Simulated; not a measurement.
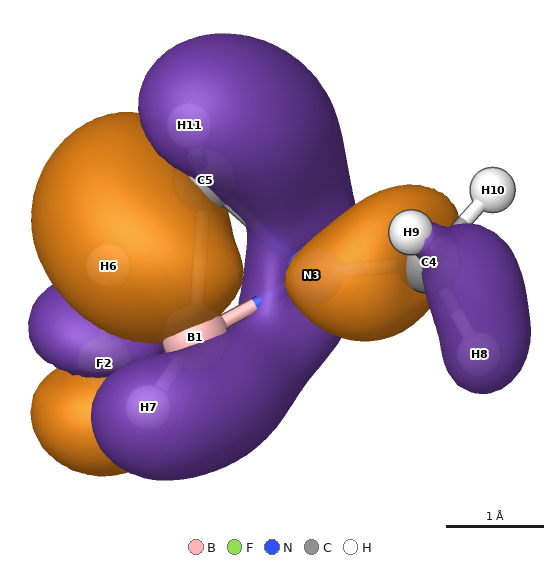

*C2H6BN···HF. The HOMO−1 at ±0.08 Å⁻³ᐟ² (orange and purple are the two phases), seen at a tilt.*

A transition-state structure; geometry: PBE0-D4/def2-TZVP.

These are results of an electronic-structure code, RKS PBE0-D4/def2-TZVPP, not measurements.

```xyz
12

B    -0.2090   -0.6271   -0.9255
F     1.1176   -1.4218   -1.7573
N     0.0860   -0.2955    0.3851
C    -0.7151    0.0260    1.5311
C     0.6654    0.6994   -0.5268
H     1.1416   -0.3348   -1.5879
H    -1.1584   -0.8496   -1.5976
H    -1.2216   -0.8772    1.8762
H    -1.4772    0.7859    1.3121
H    -0.0887    0.3958    2.3466
H     0.1223    1.6365   -0.6720
H     1.7373    0.8625   -0.3837
```

Describe this orbital and give its energy.

Answer. It lies mainly on C5 (about 35 %), F2 (about 15 %), B1 (about 15 %) and N3 (about 10 %). Its energy is −8.52 eV.

A run of the PBE0-D4/def2-TZVPP calculation behind this (12 atoms in its input) took 2.2 s on 4 threads of Arm Neoverse V2. The host was shared, so the time is rough. The program was a development build.
